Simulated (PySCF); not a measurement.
## C5H6BCl3Hf: geometry relaxation

C5H6BCl3Hf (Hf(boratabenzene)Cl3), SMILES [Cl][Hf+]12345([Cl])([Cl])<-[bH-]6[cH]->1[cH]->2[cH]->3[cH]->4[cH]->56, computed with PBE0-D3(BJ)/def2-SVP geometry optimisation, gas phase (PySCF 2.14.0).

It belongs to a series of runs on one base structure; here: ring: Cp to boratabenzene.

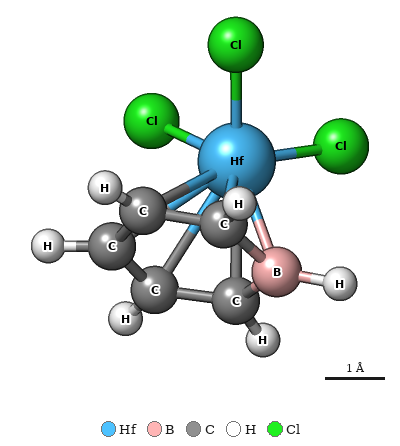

The input geometry (ball-and-stick view, seen at a tilt). Sticks mark near contacts.

**The input**
```
{"job": {"xc": "PBE0", "basis": "def2-SVP", "d3": "d3bj", "grid": 1, "maxiter": 30, "shake": 0.03, "kind": "geom"}, "charge": 0, "multiplicity": 1}
Hf     0.083510    -0.279590    -1.321390
B      0.092530    -1.500670     0.661740
C      1.261400    -0.564180     0.626480
C      1.261100     0.845580     0.700940
C     -0.116000     1.414130     0.730290
C     -1.287720     0.670140     0.726140
C     -1.200550    -0.750140     0.648750
H      0.241360    -2.641270     0.714690
H      2.341340    -0.901480     0.778730
H      2.024250     1.473750     0.845560
H     -0.215020     2.495830     0.929640
H     -2.211480     1.166420     0.875540
H     -2.271850    -1.226340     0.686320
Cl     1.910920     0.021960    -2.530790
Cl    -1.019850     1.524200    -2.382490
Cl    -0.928260    -1.782290    -2.623750
```

The first line tells a small driver script what to run in PySCF; the rest is the geometry in Å.

Launched with:
```bash
OMP_NUM_THREADS=1 python <driver script> task.json out
```

**The program's output**
```
step   0  E = -1646.51690921  max force = 0.157110
step   1  E = -1646.57531999  max force = 0.052050
step   2  E = -1646.58443127  max force = 0.027496
step   3  E = -1646.59072153  max force = 0.011588
step   4  E = -1646.59329033  max force = 0.013590
step   5  E = -1646.59446673  max force = 0.010127
step   6  E = -1646.59529605  max force = 0.004397
step   7  E = -1646.59560802  max force = 0.002814
step   8  E = -1646.59575343  max force = 0.002598
step   9  E = -1646.59580696  max force = 0.001583
step  10  E = -1646.59584123  max force = 0.000843
step  11  E = -1646.59586625  max force = 0.000434
step  12  E = -1646.59588421  max force = 0.000577
step  13  E = -1646.59589525  max force = 0.000394
optimisation converged
```

**Trajectory as extended XYZ (Å, eV, eV/Å), 7 of the 14 frames kept, from step=0 to step=13**
```
16
Properties=species:S:1:pos:R:3:forces:R:3 step=0 energy=-44804.00721
Hf    0.0835   -0.2796   -1.3214   -2.1328   2.9356  -2.1065
B     0.0925   -1.5007    0.6617   -0.1815   0.5565   1.9011
C     1.2614   -0.5642    0.6265    4.4676   0.5305   2.0912
C     1.2611    0.8456    0.7009   -8.0789  -2.7883  -0.0584
C    -0.1160    1.4141    0.7303    2.7604   1.0405   0.5072
C    -1.2877    0.6701    0.7261    1.9756  -2.1313   0.2375
C    -1.2006   -0.7501    0.6488   -3.7258  -0.1854   0.8256
H     0.2414   -2.6413    0.7147    0.0398  -1.4091  -0.2143
H     2.3413   -0.9015    0.7787   -1.3419  -0.3064  -0.6058
H     2.0242    1.4737    0.8456    3.5738   2.4180   0.2984
H    -0.2150    2.4958    0.9296    0.1307  -0.2483  -0.5373
H    -2.2115    1.1664    0.8755   -1.1645   0.5691  -0.1411
H    -2.2719   -1.2263    0.6863    2.1406   0.4320  -0.2032
Cl    1.9109    0.0220   -2.5308    2.8176   0.1946  -1.1890
Cl   -1.0198    1.5242   -2.3825   -0.2423   0.4240   0.2003
Cl   -0.9283   -1.7823   -2.6237   -1.0384  -2.0320  -1.0058
16
Properties=species:S:1:pos:R:3:forces:R:3 step=2 energy=-44805.84457
Hf    0.0480   -0.2210   -1.4176   -0.1755   0.7849  -1.4139
B     0.0963   -1.4945    0.7907    0.3648  -0.0549   0.3614
C     1.3153   -0.5677    0.7271   -0.2558  -0.2078   0.2851
C     1.1658    0.8274    0.7380    0.2767   0.0266   0.3441
C    -0.1028    1.4131    0.7071   -0.2654   0.2545   0.3521
C    -1.2847    0.6446    0.7378    0.1072  -0.3514   0.1708
C    -1.2386   -0.7581    0.7076    0.2058   0.1900   0.1905
H     0.2248   -2.6983    0.8085   -0.1294   0.1043  -0.0940
H     2.3380   -0.9328    0.7866    0.2031  -0.1896  -0.1631
H     2.0381    1.4999    0.8291   -0.2324  -0.2738  -0.2759
H    -0.1809    2.4944    0.7936   -0.0332   0.1736  -0.3001
H    -2.2528    1.1580    0.8209    0.1978   0.0176  -0.2588
H    -2.2045   -1.2532    0.7153   -0.2175  -0.3070  -0.0778
Cl    2.0835    0.0895   -2.5915   -0.1815  -0.1510   0.4025
Cl   -1.0688    1.6347   -2.3511   -0.0231   0.0085   0.0202
Cl   -1.0110   -1.8700   -2.7357    0.1584  -0.0246   0.4572
16
Properties=species:S:1:pos:R:3:forces:R:3 step=4 energy=-44806.08564
Hf    0.0089   -0.1778   -1.4354   -0.1358   0.6988   0.3674
B     0.1267   -1.4674    0.9036   -0.1803  -0.1583  -0.2189
C     1.3262   -0.5485    0.7902   -0.0064  -0.1095  -0.0398
C     1.1698    0.8485    0.7313    0.1858  -0.2415  -0.2108
C    -0.1054    1.4308    0.6553   -0.1488   0.0228   0.1468
C    -1.2830    0.6421    0.7264    0.1895   0.0407  -0.1850
C    -1.2197   -0.7534    0.7774    0.1002  -0.1514   0.1556
H     0.2145   -2.6734    0.8791    0.0133   0.0501   0.0839
H     2.3443   -0.9472    0.7472    0.0541   0.1186   0.0418
H     2.0601    1.4880    0.6581   -0.2037   0.0278   0.0036
H    -0.2000    2.5128    0.5525   -0.0038   0.0076  -0.0180
H    -2.2435    1.1629    0.6627   -0.0071  -0.0072  -0.0275
H    -2.1609   -1.3111    0.7531   -0.0709   0.0748  -0.0209
Cl    2.1056    0.0565   -2.4444    0.1746  -0.0980  -0.0633
Cl   -1.1291    1.6584   -2.3865    0.0277  -0.0738  -0.0854
Cl   -1.0489   -1.9551   -2.5041    0.0115  -0.2014   0.0704
16
Properties=species:S:1:pos:R:3:forces:R:3 step=6 energy=-44806.14022
Hf    0.0502   -0.1375   -1.4116    0.0492   0.2261   0.1159
B     0.0811   -1.4654    0.9358    0.0047  -0.0012  -0.0800
C     1.2945   -0.5544    0.8411    0.0334  -0.0109  -0.1002
C     1.1486    0.8399    0.7338   -0.2229  -0.0824  -0.0328
C    -0.1202    1.4453    0.6354    0.0836  -0.1038  -0.1404
C    -1.2965    0.6625    0.6664   -0.0116  -0.0843  -0.0541
C    -1.2463   -0.7345    0.7673   -0.0707   0.0744  -0.0334
H     0.1527   -2.6672    0.9414    0.0305  -0.0450   0.0851
H     2.3206   -0.9373    0.8104   -0.0346   0.0264   0.0437
H     2.0221    1.4821    0.6302    0.1837   0.1053   0.0553
H    -0.2020    2.5219    0.4741    0.0296  -0.0057   0.0621
H    -2.2462    1.1846    0.5185   -0.0638  -0.0201   0.0550
H    -2.1971   -1.2732    0.6955   -0.0138   0.0449   0.0087
Cl    2.2186   -0.0427   -2.3193   -0.0486  -0.0838   0.0212
Cl   -1.0375    1.6538   -2.4904    0.0200  -0.0272   0.0226
Cl   -0.9768   -2.0120   -2.3622    0.0314  -0.0126  -0.0287
16
Properties=species:S:1:pos:R:3:forces:R:3 step=9 energy=-44806.15412
Hf    0.0947   -0.0746   -1.4116    0.0187   0.0127  -0.0814
B     0.0190   -1.4921    0.8848    0.0082  -0.0276   0.0337
C     1.2542   -0.6051    0.8461    0.0022   0.0047  -0.0003
C     1.1409    0.7937    0.7796    0.0524   0.0320   0.0389
C    -0.1086    1.4274    0.6500   -0.0107   0.0221   0.0025
C    -1.3048    0.6717    0.6306   -0.0067  -0.0121   0.0209
C    -1.2889   -0.7255    0.6970   -0.0010   0.0076  -0.0276
H     0.0757   -2.6961    0.9199   -0.0162   0.0105  -0.0080
H     2.2728   -1.0039    0.8613    0.0026  -0.0242  -0.0008
H     2.0385    1.4231    0.7567   -0.0439  -0.0406  -0.0032
H    -0.1568    2.5122    0.5434   -0.0076   0.0025   0.0072
H    -2.2473    1.2122    0.4948    0.0200   0.0124  -0.0067
H    -2.2549   -1.2298    0.5949    0.0024  -0.0188   0.0061
Cl    2.2803   -0.0766   -2.2656    0.0078   0.0180  -0.0018
Cl   -0.9282    1.7521   -2.4882   -0.0214   0.0012   0.0006
Cl   -0.9212   -1.9224   -2.4272   -0.0068  -0.0004   0.0198
16
Properties=species:S:1:pos:R:3:forces:R:3 step=11 energy=-44806.15574
Hf    0.1003   -0.0452   -1.4188    0.0140   0.0080   0.0205
B     0.0119   -1.5061    0.8618   -0.0099   0.0029  -0.0009
C     1.2504   -0.6233    0.8403   -0.0073  -0.0126   0.0083
C     1.1425    0.7772    0.8000    0.0120  -0.0223  -0.0154
C    -0.1042    1.4175    0.6709   -0.0106  -0.0040   0.0210
C    -1.3032    0.6654    0.6334    0.0130   0.0219  -0.0014
C    -1.2924   -0.7322    0.6760    0.0018  -0.0129   0.0091
H     0.0606   -2.7103    0.8838   -0.0056  -0.0002  -0.0099
H     2.2659   -1.0308    0.8553    0.0023   0.0067  -0.0021
H     2.0428    1.4003    0.7937   -0.0065   0.0071  -0.0033
H    -0.1507    2.5044    0.5861    0.0015   0.0010   0.0019
H    -2.2410    1.2144    0.5012   -0.0003   0.0021  -0.0048
H    -2.2581   -1.2358    0.5657   -0.0013   0.0068  -0.0062
Cl    2.2885   -0.0400   -2.2656    0.0057   0.0179  -0.0080
Cl   -0.9277    1.7930   -2.4708   -0.0064  -0.0101  -0.0108
Cl   -0.9199   -1.8823   -2.4467   -0.0026  -0.0123   0.0021
16
Properties=species:S:1:pos:R:3:forces:R:3 step=13 energy=-44806.15652
Hf    0.1073   -0.0286   -1.4188    0.0024  -0.0114   0.0192
B     0.0026   -1.5150    0.8470   -0.0034   0.0116  -0.0104
C     1.2458   -0.6378    0.8385   -0.0091  -0.0073   0.0056
C     1.1438    0.7635    0.8120   -0.0203  -0.0082  -0.0054
C    -0.1002    1.4113    0.6882    0.0116  -0.0057  -0.0041
C    -1.3016    0.6652    0.6358   -0.0053   0.0077  -0.0035
C    -1.2971   -0.7330    0.6631   -0.0021   0.0018   0.0110
H     0.0435   -2.7193    0.8546    0.0009  -0.0043  -0.0022
H     2.2600   -1.0486    0.8520   -0.0018   0.0026  -0.0039
H     2.0448    1.3844    0.8140    0.0193   0.0084   0.0011
H    -0.1423    2.4995    0.6176    0.0078  -0.0008  -0.0029
H    -2.2359    1.2201    0.5030   -0.0037  -0.0016   0.0026
H    -2.2642   -1.2310    0.5414   -0.0021   0.0070  -0.0056
Cl    2.2978   -0.0099   -2.2614   -0.0055   0.0070  -0.0037
Cl   -0.9256    1.8084   -2.4671   -0.0010  -0.0032   0.0022
Cl   -0.9129   -1.8630   -2.4535    0.0122  -0.0035   0.0001
```

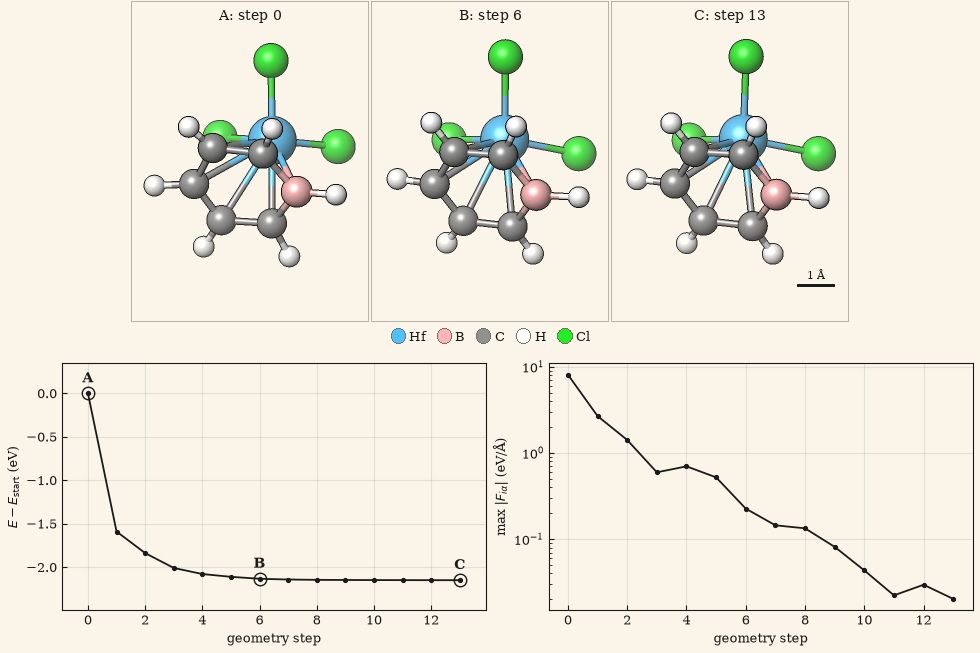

Frames of the relaxation (ball-and-stick view, seen at a tilt) above the curves, on which the letters mark them (steps are counted from 0).

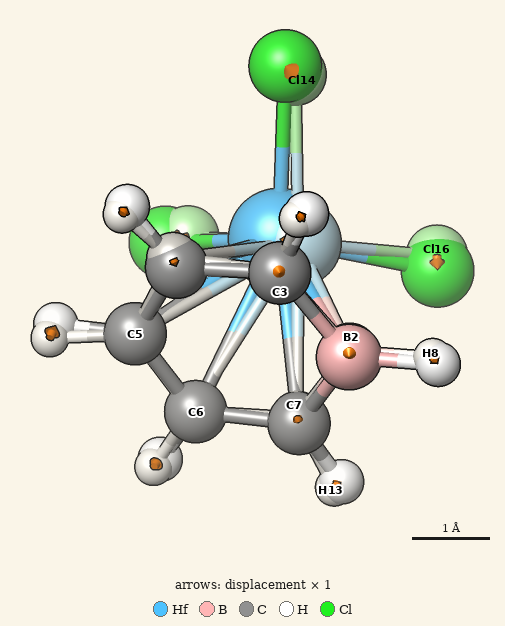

Start (faint) and end (solid) with the displacements as orange arrows, at true length (ball-and-stick view, seen at a tilt). The two geometries are laid on each other by the best rigid fit. The atom that moves furthest after the best rigid fit is Cl15 (0.33 Å). Largest moves by element: Cl 0.33 Å, Hf 0.31 Å, H 0.25 Å, B 0.15 Å, C 0.13 Å. Among the contacts that change: Hf1–B2 2.329 → 2.712 Å, Hf1–C3 2.294 → 2.600 Å, Hf1–C7 2.398 → 2.608 Å, Hf1–Cl14 2.212 → 2.347 Å. Among the angles that change: Hf1–C5–H11 140.1° → 120.7°, Hf1–C4–H10 137.0° → 120.4°, Hf1–C4–C3 61.7° → 74.9°. The energy falls by 2.149 eV in 13 geometry steps. The largest force component goes from 8.1 to 0.02 eV/Å. (Atoms are counted from 1 in the order of the input.)

**Results in brief**

- outcome: converged
- total energy: −1646.595895 hartree
- dipole moment: 3.83 D
- point group: C1
- hardware: 1 CPU thread, shared host
- wall time: 13 min
- peak memory: 1 GiB

Hardware: one thread of Arm Neoverse N1. The machine was shared with other jobs.
